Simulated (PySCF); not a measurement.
**Excited-state calculation of C5H7NO2**

The run: excited-state calculation of C5H7NO2. Method and program: TDDFT PBE0/def2-SVPD, vertical, gas phase, core orbitals frozen in the response (PySCF 2.14.0).

The geometry comes from this level: GFN2-xTB.

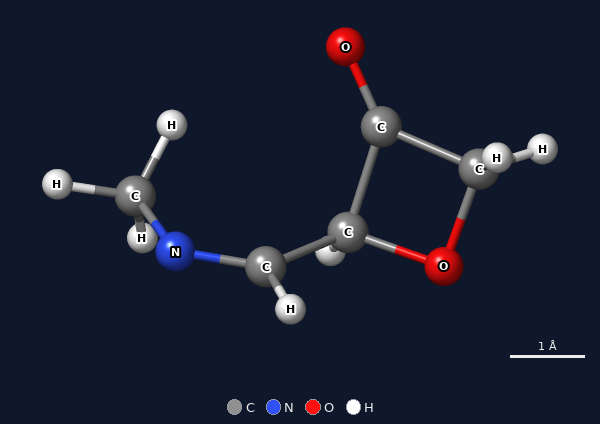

Figure 1. The input geometry (ball-and-stick view, seen at a tilt). Bond lengths as drawn: C–C 1.51 to 1.52 Å, C–H 1.08 to 1.10 Å, C–N 1.25 to 1.44 Å and C–O 1.19 to 1.43 Å.

## Input
```
{"job": {"kind": "uv", "xc": "PBE0", "basis": "def2-SVPD", "nstates": 6, "ntriplets": 2}, "charge": 0, "multiplicity": 1}
C      2.339927    -0.470424    -0.149697
N      1.818652     0.819569     0.205309
C      0.618261     1.125330     0.043407
C     -0.485074     0.260513    -0.525252
O     -1.747693     0.929936    -0.642677
C     -2.383437     0.070811     0.307164
C     -1.105715    -0.717477     0.456220
O     -0.735871    -1.669070     1.074070
H      1.749550    -1.289287     0.265223
H      2.363531    -0.581191    -1.237322
H      3.359012    -0.528647     0.229034
H      0.298904     2.118062     0.336847
H     -0.159609    -0.186834    -1.472247
H     -3.228516    -0.476338    -0.118283
H     -2.706337     0.603036     1.206291
```

The first line tells a small driver script what to run in PySCF; the rest is the geometry in Å.

Run on 1 CPU thread, shared host.

Launch command:
```bash
OMP_NUM_THREADS=1 python <driver script> task.json out
```

## The program's output
```
coarse grid: 13008 points
cycle   1  E = -398.9101538717  dE =  1.358e+00  |g| = 9.006e-01  |ddm| = 6.277e+00
cycle   2  E = -398.3494173766  dE =  5.607e-01  |g| = 1.922e+00  |ddm| = 4.091e+00
cycle   3  E = -399.0694583292  dE = -7.200e-01  |g| = 1.709e-01  |ddm| = 2.996e+00
cycle   4  E = -399.0735985803  dE = -4.140e-03  |g| = 1.093e-01  |ddm| = 3.485e-01
cycle   5  E = -399.0757821084  dE = -2.184e-03  |g| = 1.829e-02  |ddm| = 1.480e-01
cycle   6  E = -399.0758553001  dE = -7.319e-05  |g| = 5.325e-03  |ddm| = 4.189e-02
cycle   7  E = -399.0758613441  dE = -6.044e-06  |g| = 1.093e-03  |ddm| = 9.834e-03
final grid: 127056 points
cycle   8  E = -399.1432371878  dE = -1.900e-05  |g| = 1.488e-02  |ddm| = 1.348e-01
cycle   9  E = -399.1431325573  dE =  1.046e-04  |g| = 2.777e-02  |ddm| = 5.148e-02
cycle  10  E = -399.1432798507  dE = -1.473e-04  |g| = 2.807e-03  |ddm| = 3.118e-02
cycle  11  E = -399.1432813988  dE = -1.548e-06  |g| = 5.458e-04  |ddm| = 4.481e-03
cycle  12  E = -399.1432814554  dE = -5.655e-08  |g| = 1.772e-04  |ddm| = 1.079e-03
cycle  13  E = -399.1432814614  dE = -5.998e-09  |g| = 6.426e-05  |ddm| = 4.573e-04
cycle  14  E = -399.1432814621  dE = -7.753e-10  |g| = 2.591e-05  |ddm| = 2.126e-04
```

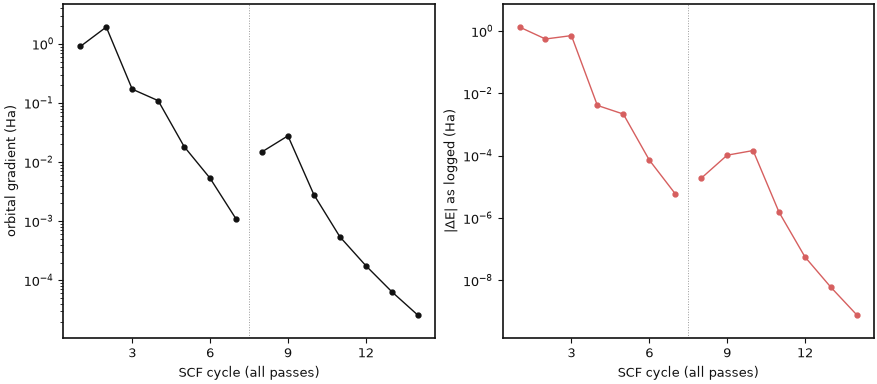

Figure 2. Convergence of the self-consistent field: orbital gradient and size of the energy change against the SCF cycle. The dotted line marks the change from a coarse to the final integration grid. The first 7 cycles use a coarse grid, the final grid takes over at cycle 8, and the field converges after 14 cycles in all.

```
converged SCF energy = -399.1432814621

Static polarisability (au): isotropic 71.647, principal 55.549 67.940 91.453

Singlet excitations
state   eV       nm        f      main configurations
  1   4.2203    293.8   0.01026   H->L 0.47, H-1->L 0.38
  2   4.3665    283.9   0.00142   H-1->L 0.48, H->L 0.30, H->L+1 0.17
  3   5.0181    247.1   0.01037   H->L+1 0.74, H->L 0.19
  4   5.8030    213.7   0.01378   H-2->L 0.95
  5   6.2506    198.4   0.08975   H-1->L+1 0.91
  6   6.4008    193.7   0.02843   H-3->L 0.88

Triplet excitations (Tamm-Dancoff, eV): 3.5738 3.7661
```

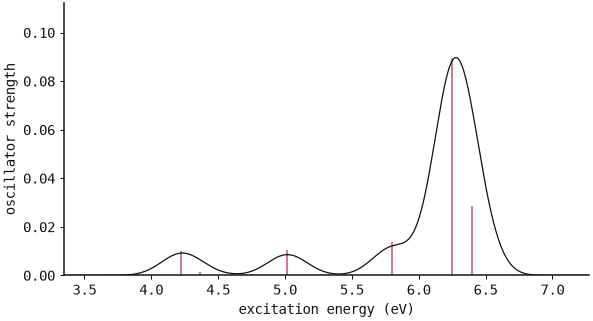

Figure 3. Computed excitations as sticks (degenerate states added up, dark ones marked on the axis), with a Gaussian envelope of 0.35 eV full width at half maximum, scaled to the tallest. Of the 6 states the lowest lies at 4.22 eV (f = 0.010); the strongest line is at 6.25 eV, or 198 nm (f = 0.090).

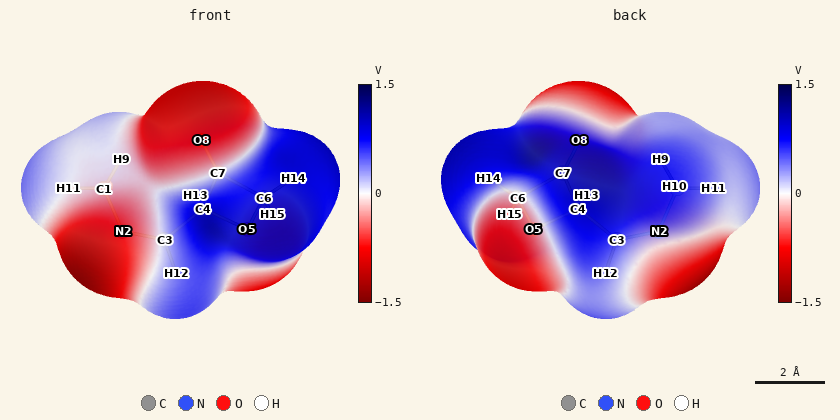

Figure 4. The molecular electrostatic potential painted on the density surface at 0.001 e/bohr³, seen at a tilt and from behind; the colour scale runs from red (negative) to blue (positive). Its dipole moment is 1.79 D.

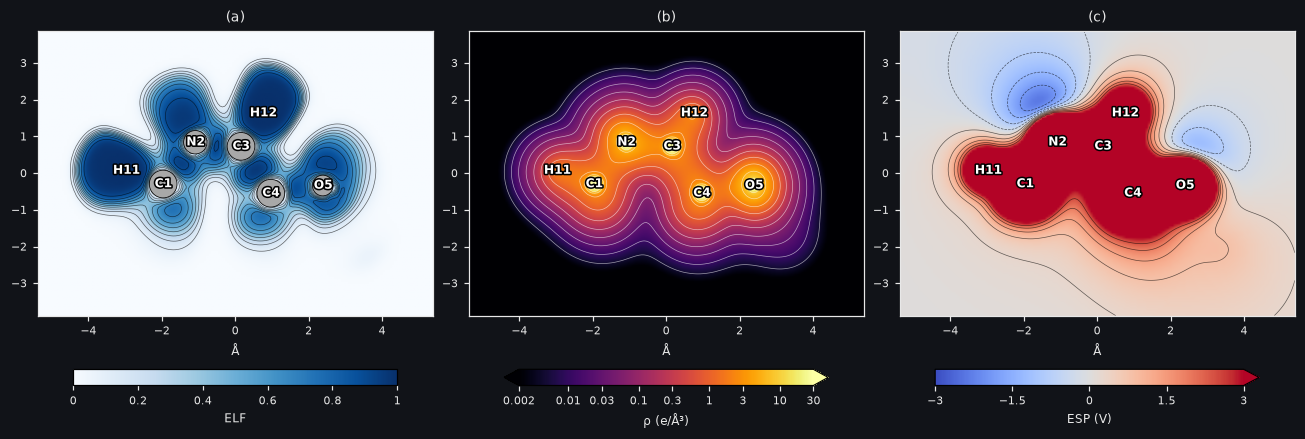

Figure 5. (a) ELF; (b) total electron density; (c) electrostatic potential on the plane of atoms C4, C3 and H12. Grey discs, where drawn, cover atomic cores. The section cuts through C, N, O and H sites.

## Key numbers

| quantity | value |
| --- | --- |
| outcome | converged |
| total energy | −399.143281 hartree |
| HOMO | −7.16 eV |
| LUMO | −1.57 eV |
| dipole moment | 1.79 D |
| mean polarisability | 71.65 a.u. |
| lowest singlet excitation | 4.22 eV |
| wall time | 53 s |
| peak memory | 0.89 GiB |

Hardware used: one thread of Intel Xeon Platinum 8259CL. The machine was shared with other jobs.
